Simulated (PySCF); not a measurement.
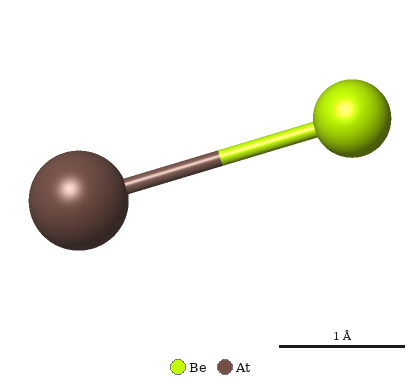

A diatomic species, drawn at its PBEsol/cc-pVDZ(-PP) (UKS) bond length. Charge 0, doublet. Singly occupied orbitals: σ↑. Program: PySCF 2.14.0; Be cc-pVDZ, At cc-pVDZ-PP with ECP60; scalar-relativistic core potentials.

Give the equilibrium distance, the harmonic wavenumber and the dissociation energy to ground-configuration atoms with CCSD/cc-pVDZ(-PP) (UHF); HF/cc-pVDZ(-PP) (UHF); MP2/cc-pVDZ(-PP) (UHF); PBE0/cc-pVDZ(-PP) (UKS); PBEsol/cc-pVDZ(-PP) (UKS); SCS-MP2/cc-pVDZ(-PP) (UHF); wB97X/cc-pVDZ(-PP) (UKS).

The species is BeAt.

```csv
level,r_e (Å),ω_e (cm⁻¹),D_e (eV)
CCSD/cc-pVDZ(-PP) (UHF),2.288,579,1.93
HF/cc-pVDZ(-PP) (UHF),2.300,573,2.01
MP2/cc-pVDZ(-PP) (UHF),2.284,588,2.41
PBE0/cc-pVDZ(-PP) (UKS),2.282,572,2.58
PBEsol/cc-pVDZ(-PP) (UKS),2.286,564,2.82
SCS-MP2/cc-pVDZ(-PP) (UHF),2.289,581,2.18
wB97X/cc-pVDZ(-PP) (UKS),2.300,555,2.27
```
